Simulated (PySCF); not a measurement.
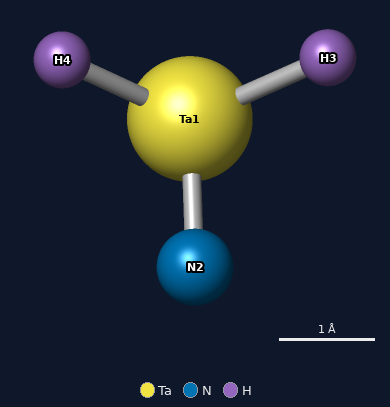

Fig. 1: The structure (ball-and-stick view, seen on its broad side; atoms are numbered from 1 in the order of the input). Sticks mark near contacts.

## TaNH2: frequency calculation

TaNH2, computed with RKS-based PBE0, Ta def2-TZVP with ECP60, N def2-TZVP, H def2-TZVP; non-relativistic Hamiltonian with a scalar-relativistic core potential; density fitting (PySCF 2.14.0).

**The input**
```python
from pyscf import gto, scf, dft
mol = gto.M(atom='''
Ta     0.048319     0.083676    -0.066353
N     -0.684767    -1.185841     0.752611
H      1.633681     0.025362     0.728085
H     -0.794659     1.427612     0.728083''',
    basis={'Ta': 'def2-TZVP', 'N': 'def2-TZVP', 'H': 'def2-TZVP'},
    ecp={'Ta': 'def2-TZVP'},
    charge=0, spin=0)
mf = dft.RKS(mol, xc='PBE0')
mf.grids.atom_grid = (75, 302)
aux = {'Ta': 'def2-universal-JKFIT', 'N': 'def2-universal-JKFIT', 'H': 'def2-universal-JKFIT'}
mf = mf.density_fit(auxbasis=aux)
mf.conv_tol = 1e-09
mf.diis_space = 10
mf.max_cycle = 60
mf.verbose = 4
mf.kernel()
```

The script is an equivalent of the set-up of the self-consistent field. The run itself was carried out by a driver, which started from the orbitals of the step before it where there was one and computed the further properties.

Launch command:
```bash
OMP_NUM_THREADS=2 python axn.py task.json out
```

**Output**
```
init E= -112.813159847419
  HOMO = -0.274562704288723  LUMO = -0.111197751010019  gap/eV = 4.44539
cycle= 1 E= -112.813159847415  delta_E= 3.87e-12  |g|= 3.59e-06  |ddm|= 6.09e-06
  HOMO = -0.274563633628743  LUMO = -0.111198661275413  gap/eV = 4.44539
Extra cycle  E= -112.813159847414  delta_E= 1.25e-12  |g|= 4.27e-06  |ddm|= 7.26e-06
converged SCF energy = -112.813159847414
```

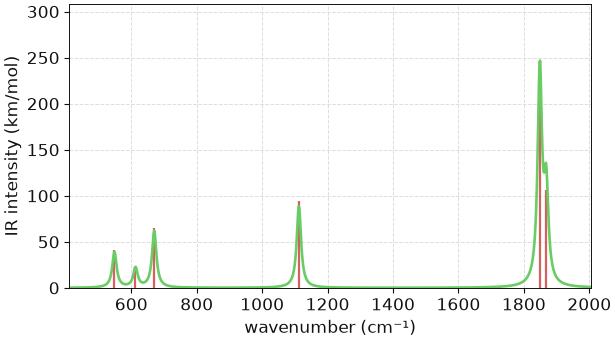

Fig. 2: Harmonic infrared spectrum, unscaled: sticks (degenerate modes added up, dark ones marked on the axis) with a Lorentzian envelope of 16 cm⁻¹ full width, scaled to the tallest stick. 6 modes from 549 to 1868 cm⁻¹, none imaginary. The strongest line is at 1849 cm⁻¹ (247 km/mol). All modes, in cm⁻¹ (km/mol): 549 (41), 613 (22), 670 (65), 1112 (94), 1849 (247), 1868 (106).

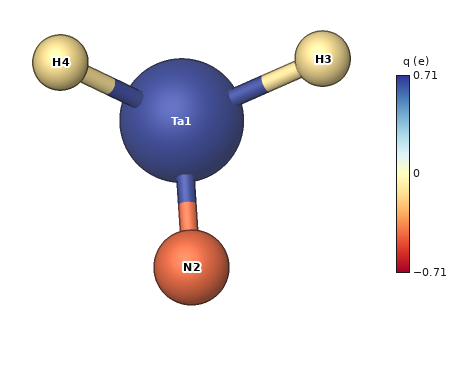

Fig. 3: Mulliken charges, as the colour of each atom (ball-and-stick view, seen at a tilt; atoms are numbered from 1 in the order of the input). By element: Ta +0.67, N −0.42 and H −0.12 e.

**Key numbers**

```csv
quantity,value
outcome,converged
total energy,−112.813160 hartree
HOMO,−7.47 eV
LUMO,−3.03 eV
zero-point energy,0.015175 hartree
dipole moment,5.86 D
"wavenumbers, lowest and highest",549 and 1868 cm⁻¹
hardware,"2 threads of Arm Neoverse N1, 98 GiB of memory available, shared host"
wall time,45 s (CPU time 77 s)
peak memory,0.96 GiB
```
